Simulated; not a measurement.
# Band structure of 1T-PtSe₂ bilayer

1T-PtSe₂ bilayer; a = 3.735 Å in the plane. These bands were computed with PBE (a plane-wave cutoff of 420 eV and 12 × 12 × 1 k-points). Zero is the top of the valence band.

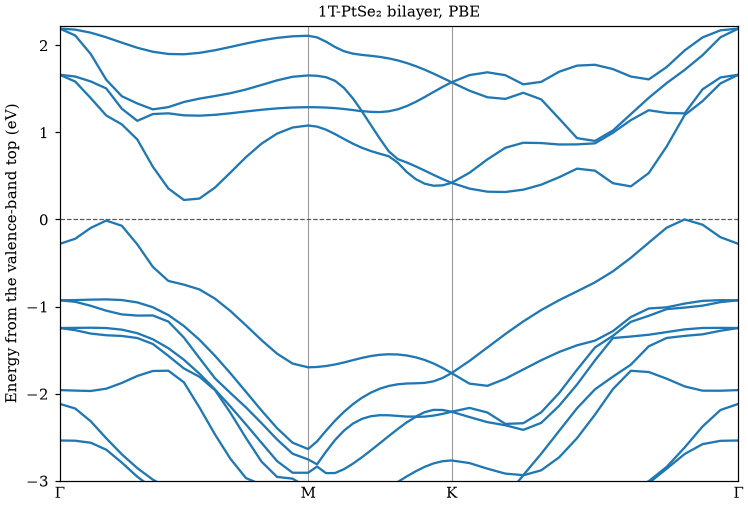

On the lines shown, the highest filled state is between Γ and K (about 19 % of the way from Γ), the lowest empty one between Γ and M (about 50 % of the way from Γ). The gap between them is 0.22 eV and indirect; the smallest vertical gap is 0.80 eV, between Γ and K (about 31 % of the way from Γ). Another maximum, between Γ and M (about 19 % of the way from Γ), lies only 13 meV lower. Spin–orbit coupling is left out.

| point | highest filled (eV) | lowest empty (eV) | difference (eV) |
| --- | --- | --- | --- |
| Γ | −0.28 | 1.66 | 1.94 |
| M | −1.70 | 1.08 | 2.78 |
| K | −1.76 | 0.42 | 2.18 |

Run time: 40 s on 4 threads of Intel Xeon at 2.50GHz (Skylake/Cascade Lake), shared host (SCF, bands and DOS, PBE-D3(BJ), PtSe2, 6 atoms, k-mesh 12×12×1, cutoff 420 eV).
